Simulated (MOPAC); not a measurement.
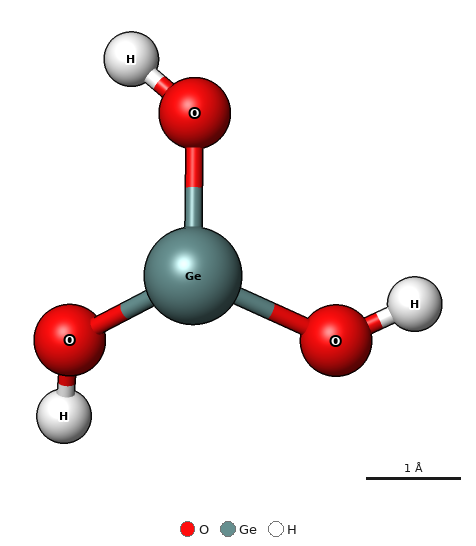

Fig. 1: The structure (ball-and-stick view, seen at a tilt). Sticks mark near contacts. Bond lengths as drawn: Ge–O 1.75 Å and H–O 0.93 Å.

Property calculation of GeH$_{3}$O$_{3}$

The run: property calculation of GeH$_{3}$O$_{3}$, multiplicity 2. Method and program: PM6-D3, unrestricted, dispersion D3 (MOPAC 23.2.5).

The geometry was optimised with PM6-D3.

### The program's output
```
MOPAC v23.2.5
PM6-D3 CALCULATION RESULTS

 *  PM6-D3     - CORRECT DISPERSION USING D3 METHOD
 *  DOUBLET    - SPIN STATE DEFINED AS A DOUBLET
 *  UHF        - UNRESTRICTED HARTREE-FOCK CALCULATION
 *  1SCF       - DO 1 SCF AND THEN STOP
 *  THREADS=1  - MULTI-THREADING NOT USED
 *  PRTINT     - INTERATOMIC DISTANCES TO BE PRINTED
 *  AUX        - OUTPUT AUXILIARY INFORMATION
 *  ENPART     - ENERGY TO BE PARTITIONED INTO COMPONENTS
 *  SPIN       - FINAL UHF SPIN MATRIX TO BE PRINTED
 *  BONDS      - FINAL BOND-ORDER MATRIX TO BE PRINTED
DOUBLET 1SCF UHF ENPART PRTINT BONDS SPIN PM6-D3 AUX(PRECISION=9) THREADS=1
 GeH3O3
 [OH][Ge]([OH])[OH]
   ATOM   CHEMICAL          X               Y               Z
  NUMBER   SYMBOL      (ANGSTROMS)     (ANGSTROMS)     (ANGSTROMS)

     1       O         -1.34780700  *   0.85122100  *  -0.32757000  *
     2      Ge          0.31276400  *   0.32045500  *  -0.13440700  *
     3       O          0.70670200  *   0.08431900  *   1.55798500  *
     4       O          0.62006800  *  -1.14477100  *  -1.04720300  *
     5       H         -1.91839700  *   1.26651200  *   0.28187800  *
     6       H          1.25372400  *  -0.55534100  *   1.95913600  *
     7       H          0.18183400  *  -1.49291100  *  -1.79183100  *

          CARTESIAN COORDINATES

    NO.       ATOM           X           Y           Z

     1         O         -1.3478      0.8512     -0.3276
     2        Ge          0.3128      0.3205     -0.1344
     3         O          0.7067      0.0843      1.5580
     4         O          0.6201     -1.1448     -1.0472
     5         H         -1.9184      1.2665      0.2819
     6         H          1.2537     -0.5553      1.9591
     7         H          0.1818     -1.4929     -1.7918

           Empirical Formula: H3 O3 Ge  =     7 atoms

      MOLECULAR POINT GROUP   :   C1

 DOUBLET STATE CALCULATION

          UHF CALCULATION, NO. OF ALPHA ELECTRONS =   13
                           NO. OF BETA  ELECTRONS =   12

            INTERATOMIC DISTANCES

                  O  1      Ge  2       O  3       O  4       H  5       H  6
 ------------------------------------------------------------------------------
     O    1   0.000000
    Ge    2   1.754001   0.000000
     O    3   2.892138   1.753607   0.000000
     O    4   2.893853   1.753431   2.881870   0.000000
     H    5   0.932452   2.458942   3.149155   3.744936   0.000000
     H    6   3.738369   2.456694   0.932373   3.128422   4.024263   0.000000
     H    7   3.158927   2.460182   3.739573   0.931516   4.040502   4.012199

                  H  7
 ------------------
     H    7   0.000000

 -------------------------------------------------------------------------------
 DOUBLET 1SCF UHF ENPART PRTINT BONDS SPIN PM6-D3 AUX(PRECISION=9) THREADS=1
 GeH3O3
 [OH][Ge]([OH])[OH]

     1SCF WAS SPECIFIED, SO BFGS WAS NOT USED
     SCF FIELD WAS ACHIEVED

                              PM6-D3 CALCULATION

          FINAL HEAT OF FORMATION =       -147.72335 KCAL/MOL =    -618.07449 KJ/MOL

          COSMO AREA              =        103.58 SQUARE ANGSTROMS
          COSMO VOLUME            =         88.72 CUBIC ANGSTROMS

          IONIZATION POTENTIAL    =          8.517020 EV
          ALPHA SOMO LUMO (EV)    =         -8.517  0.920
          BETA  SOMO LUMO (EV)    =        -11.745 -1.705
          NO. OF ALPHA ELECTRONS  =         13
          NO. OF BETA  ELECTRONS  =         12
          MOLECULAR WEIGHT        =        123.6119         POINT GROUP:  C1

          MOLECULAR DIMENSIONS (Angstroms)

            Atom       Atom       Distance
            H     7    H     5     4.04050
            H     6    O     1     3.56055
           Ge     2    H     5     0.88262

          SCF CALCULATIONS        =          1

          WALL-CLOCK TIME         =      0.016 SECONDS
          COMPUTATION TIME        =      0.016 SECONDS

   ATOM   CHEMICAL          X               Y               Z
  NUMBER   SYMBOL      (ANGSTROMS)     (ANGSTROMS)     (ANGSTROMS)

     1       O         -1.34780700  *   0.85122100  *  -0.32757000  *
     2      Ge          0.31276400  *   0.32045500  *  -0.13440700  *
     3       O          0.70670200  *   0.08431900  *   1.55798500  *
     4       O          0.62006800  *  -1.14477100  *  -1.04720300  *
     5       H         -1.91839700  *   1.26651200  *   0.28187800  *
     6       H          1.25372400  *  -0.55534100  *   1.95913600  *
     7       H          0.18183400  *  -1.49291100  *  -1.79183100  *

                             CARTESIAN COORDINATES

   1    O       -1.347807000     0.851221000    -0.327570000
   2   Ge        0.312764000     0.320455000    -0.134407000
   3    O        0.706702000     0.084319000     1.557985000
   4    O        0.620068000    -1.144771000    -1.047203000
   5    H       -1.918397000     1.266512000     0.281878000
   6    H        1.253724000    -0.555341000     1.959136000
   7    H        0.181834000    -1.492911000    -1.791831000

            INTERATOMIC DISTANCES

                  O  1      Ge  2       O  3       O  4       H  5       H  6
 ------------------------------------------------------------------------------
     O    1   0.000000
    Ge    2   1.754001   0.000000
     O    3   2.892138   1.753607   0.000000
     O    4   2.893853   1.753431   2.881870   0.000000
     H    5   0.932452   2.458942   3.149155   3.744936   0.000000
     H    6   3.738369   2.456694   0.932373   3.128422   4.024263   0.000000
     H    7   3.158927   2.460182   3.739573   0.931516   4.040502   4.012199

                  H  7
 ------------------
     H    7   0.000000

           Empirical Formula: H3 O3 Ge  =     7 atoms

      MOLECULAR POINT GROUP   :   C1

          ALPHA EIGENVALUES
 -29.02138 -28.99992 -28.27408 -20.48982 -18.15949 -18.14895 -13.86516 -13.46265
 -13.00363 -12.98756 -12.12743 -12.11464  -8.51702   0.91959   1.41652   1.42841
   5.79465   5.79957   6.01925

           BETA EIGENVALUES
 -28.34841 -28.33641 -27.59326 -19.99302 -17.67873 -17.67305 -13.59804 -13.02886
 -12.24298 -12.23418 -11.74938 -11.74525  -1.70457   1.18828   2.09115   2.11519
   5.97022   5.97371   6.20376

              NET ATOMIC CHARGES AND DIPOLE CONTRIBUTIONS

  ATOM NO.   TYPE          CHARGE      No. of ELECS.   s-Pop       p-Pop
    1          O          -0.746167        6.7462     1.71503     5.03114
    2         Ge           1.226077        2.7739     1.34673     1.42719
    3          O          -0.746423        6.7464     1.71472     5.03170
    4          O          -0.747007        6.7470     1.71352     5.03349
    5          H           0.337771        0.6622     0.66223
    6          H           0.337835        0.6622     0.66217
    7          H           0.337914        0.6621     0.66209
 DIPOLE           X         Y         Z       TOTAL
 POINT-CHG.     1.131     1.372    -0.718     1.918
 HYBRID        -0.736    -0.900     0.442     1.244
 SUM            0.395     0.472    -0.276     0.675

          ATOMIC ORBITAL ELECTRON POPULATIONS

     Atom    s        px        py        pz
    1  O   1.71503   1.51860   1.80907   1.70347
    2 Ge   1.34673   0.47631   0.48182   0.46907
    3  O   1.71472   1.74846   1.70229   1.58094
    4  O   1.71352   1.79801   1.64844   1.58703
    5  H   0.66223
    6  H   0.66217
    7  H   0.66209

                    (SZ)    =    0.500000
                    (S**2)  =    0.766714

          SPIN DENSITY MATRIX

               S  O  1   PX  O  1   PY  O  1   PZ  O  1    S Ge  2   PX Ge  2
 ------------------------------------------------------------------------------
  S  O    1   0.012878
 PX  O    1   0.048678   0.114285
 PY  O    1   0.022227   0.038841   0.017664
 PZ  O    1   0.022356   0.048710   0.022670   0.025819
  S Ge    2  -0.057695  -0.199462  -0.077439  -0.076363   0.408423
 PX Ge    2  -0.021470  -0.034104  -0.005695  -0.013456   0.159132   0.026803
 PY Ge    2  -0.024905  -0.104644  -0.041332  -0.035435   0.193393   0.086748
 PZ Ge    2   0.006919   0.046521   0.023149   0.026582  -0.096755  -0.042991
  S  O    3   0.007608   0.023407   0.006702   0.007596  -0.057009  -0.022098
 PX  O    3   0.009796   0.040299   0.014938   0.019895  -0.101471  -0.040402
 PY  O    3  -0.000812   0.006070   0.003148   0.002243  -0.016425  -0.013021
 PZ  O    3  -0.020780  -0.084210  -0.030535  -0.037842   0.199524   0.084272
  S  O    4   0.007647   0.019416   0.006418   0.009830  -0.056672  -0.014698
 PX  O    4  -0.003917  -0.021309  -0.008990  -0.009442   0.036941   0.019568
 PY  O    4   0.025363   0.092790   0.033788   0.035497  -0.220528  -0.089781
 PZ  O    4  -0.001626  -0.015001  -0.006324  -0.005260   0.035502   0.020526
  S  H    5  -0.010305  -0.052107  -0.027521  -0.024814   0.069983   0.030867
  S  H    6  -0.010876  -0.034623  -0.012634  -0.011576   0.070130   0.026691
  S  H    7  -0.009407  -0.028939  -0.011262  -0.012563   0.069220   0.022874

              PY Ge  2   PZ Ge  2    S  O  3   PX  O  3   PY  O  3   PZ  O  3
 ------------------------------------------------------------------------------
 PY Ge    2   0.060708
 PZ Ge    2  -0.052348  -0.017713
  S  O    3  -0.019941   0.015088   0.012519
 PX  O    3  -0.046057  -0.006559   0.028850   0.033218
 PY  O    3  -0.001119  -0.000305   0.001544  -0.003351   0.001637
 PZ  O    3   0.084130  -0.005679  -0.049085  -0.056948  -0.003167   0.119121
  S  O    4  -0.026323   0.013767   0.007522   0.009131   0.002564  -0.023254
 PX  O    4   0.010966  -0.005946  -0.006240  -0.007440   0.000336   0.016971
 PY  O    4  -0.059485   0.076599   0.021763   0.046949   0.001220  -0.094527
 PZ  O    4   0.002438  -0.011181  -0.003365  -0.007189   0.001276   0.013782
  S  H    5   0.031058  -0.012984  -0.009335  -0.015386  -0.001097   0.029692
  S  H    6   0.030579  -0.021393  -0.010153  -0.034844  -0.001806   0.052785
  S  H    7   0.036248  -0.014607  -0.010691  -0.016110  -0.004126   0.033870

               S  O  4   PX  O  4   PY  O  4   PZ  O  4    S  H  5    S  H  6
 ------------------------------------------------------------------------------
  S  O    4   0.012508
 PX  O    4  -0.011273   0.007497
 PY  O    4   0.054615  -0.031821   0.138881
 PZ  O    4  -0.012775   0.008560  -0.021237   0.010222
  S  H    5  -0.010758   0.005090  -0.037789   0.004859   0.005173
  S  H    6  -0.009286   0.006796  -0.032620   0.005785   0.012539   0.005522
  S  H    7  -0.010002   0.011530  -0.059716   0.017224   0.012406   0.012430

               S  H  7
 ------------------
  S  H    7   0.004834

          ATOMIC ORBITAL SPIN POPULATIONS

    Atom   Total    s     px     py     pz
         Atomic
    1  O  0.1706  0.013  0.114  0.018  0.026
    2 Ge  0.4782  0.408  0.027  0.061 -0.018
    3  O  0.1665  0.013  0.033  0.002  0.119
    4  O  0.1691  0.013  0.007  0.139  0.010
    5  H  0.0052  0.005
    6  H  0.0055  0.006
    7  H  0.0048  0.005

          BONDING CONTRIBUTION OF EACH ALPHA M.O.

  0.6055  0.6058  0.5655  0.5526  0.7564  0.7563  0.1641  0.2217  0.1126  0.1140
  0.0951  0.0963  0.1865 -0.7623 -0.6920 -0.6938 -0.8814 -0.8815 -0.9216

          BONDING CONTRIBUTION OF EACH BETA  M.O.

  0.6452  0.6450  0.6219  0.8412  0.7894  0.7893  0.3394  0.3265  0.3404  0.3442
  0.1115  0.1091 -0.9678 -0.7732 -0.7509 -0.7536 -0.8787 -0.8787 -0.9002

            (VALENCIES)   BOND ORDERS

     1  O     (1.851)     5  H 0.876     2 Ge 0.796     3  O 0.037     4  O 0.037

     2 Ge     (2.953)     3  O 0.799     4  O 0.797     1  O 0.796

     3  O     (1.851)     6  H 0.876     2 Ge 0.799     1  O 0.037     4  O 0.037

     4  O     (1.851)     7  H 0.876     2 Ge 0.797     3  O 0.037     1  O 0.037

     5  H     (0.886)     1  O 0.876

     6  H     (0.886)     3  O 0.876

     7  H     (0.886)     4  O 0.876

            For more detail of energy partitioning, add keyword 'LARGE'

                    Total contribution from hydrogen bonds:        -0.040 disp.:   -0.620 Tot:    -0.660 kcal/mol

***  SUMMARY OF ENERGY PARTITION  ***
 ---------------------------------------
     ONE-CENTER TERMS

 ELECTRON-NUCLEAR  (ONE-ELECTRON)        -1636.9383 EV
 ELECTRON-ELECTRON (TWO-ELECTRON)          719.5226 EV

 TOTAL OF ONE-CENTER TERMS                -917.4157 EV
 ---------------------------------------
     TWO-CENTER TERMS

 RESONANCE ENERGY                          -80.8166 EV
 EXCHANGE ENERGY                           -23.9099 EV

 EXCHANGE + RESONANCE ENERGY:             -104.7265 EV

 ELECTRON-ELECTRON REPULSION              1218.3392 EV
 ELECTRON-NUCLEAR ATTRACTION             -2553.5423 EV
 NUCLEAR-NUCLEAR REPULSION                1360.7655 EV

 TOTAL ELECTROSTATIC INTERACTION            25.5624 EV

 GRAND TOTAL OF TWO-CENTER TERMS           -79.1641 EV
 ---------------------------------------
 ETOT (EONE + ETWO)                       -996.5797 EV

 *                    *
 * JOB ENDED NORMALLY *
 *                    *

 TOTAL JOB TIME:             0.02 SECONDS

 == MOPAC DONE ==
```

This output came from the following input.

### Input file (job.mop)
```
DOUBLET 1SCF UHF ENPART PRTINT BONDS SPIN PM6-D3 AUX(PRECISION=9) THREADS=1
GeH3O3
[OH][Ge]([OH])[OH]
O     -1.347807 1     0.851221 1    -0.327570 1
Ge     0.312764 1     0.320455 1    -0.134407 1
O      0.706702 1     0.084319 1     1.557985 1
O      0.620068 1    -1.144771 1    -1.047203 1
H     -1.918397 1     1.266512 1     0.281878 1
H      1.253724 1    -0.555341 1     1.959136 1
H      0.181834 1    -1.492911 1    -1.791831 1
```

Run as:
```bash
mopac job.mop
```

### Summary

```json
{"quantity": "outcome", "value": "converged"}
{"quantity": "heat of formation", "value": "−147.72 kcal/mol"}
{"quantity": "basis functions", "value": "19"}
{"quantity": "⟨S²⟩", "value": "0.767"}
{"quantity": "dipole moment", "value": "0.67 D"}
{"quantity": "hardware", "value": "1 thread of Arm Neoverse N1, 16 GiB of memory available, shared host"}
{"quantity": "peak memory", "value": "0.12 GiB"}
```

### Notes

MOPAC's energies along a path are heats of formation.
